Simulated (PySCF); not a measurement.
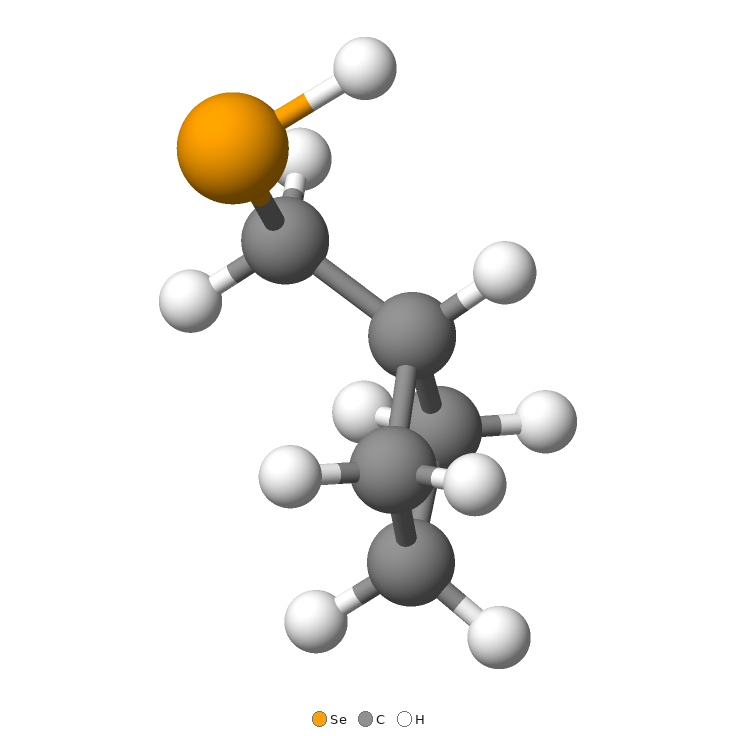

(Drawn from a calculation with PySCF.)

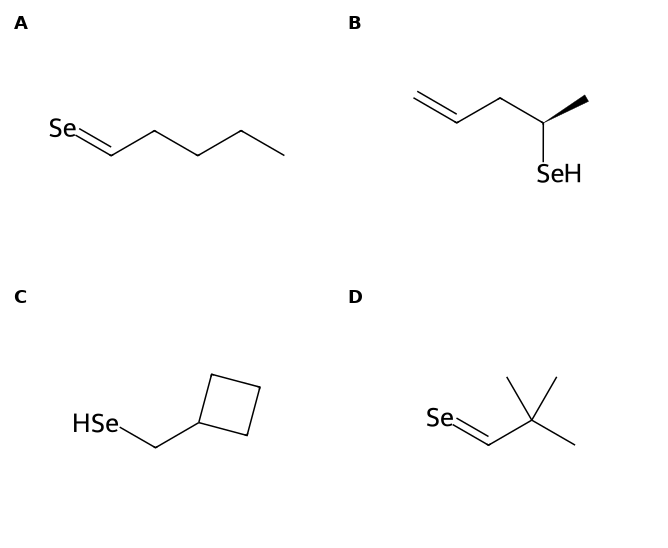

The first picture shows one of the molecules drawn in the second. Which?

C, `[SeH]CC1CCC1`.

Run times: 4 timed runs behind this (inputs of 16 atoms) took 40 s to 1.8 min of wall time each, on one thread (processor not recorded).
